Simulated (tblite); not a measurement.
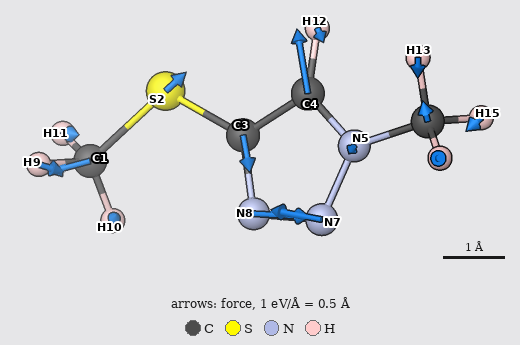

Starting geometry of C$_{4}$H$_{7}$N$_{3}$S with the computed forces as blue arrows. A ball-and-stick model, seen at a tilt.

All numbers below come from GFN2-xTB geometry optimisation, gas phase (tblite 0.8.0). 

Is this structure relaxed? If not, where do the atoms go?

Answer. It isn't relaxed: the largest force vector, on a C atom, is 2.27 eV/Å. The final displacements have little in common with the starting forces (cosine between the two patterns 0.17). The atom that moves furthest after the best rigid fit is an H atom (0.84 Å). Largest moves by element: H 0.84 Å, N 0.46 Å, S 0.35 Å, C 0.34 Å. Among the contacts that change: N–N 1.348 → 1.281 Å, C–H 1.118 → 1.085 Å, C–S 1.769 → 1.742 Å, C–S 1.789 → 1.814 Å. Bond angles that change, for instance: C–S–C 114.6° → 98.7°, C–C–H 124.2° → 132.2°, C–N–N 129.2° → 121.6°. Among other motions, torsion angles change about C–N by about 30°, C–S by about 25°. Over 76 geometry steps the energy falls by 14.6 kcal/mol.

Cost: the GFN2-xTB geometry optimisation behind this (15 atoms in its input) needed 0.51 s (wall time) on one thread of Arm Neoverse V1, with a peak memory of 0.18 GiB. The host was shared, so the time is rough.
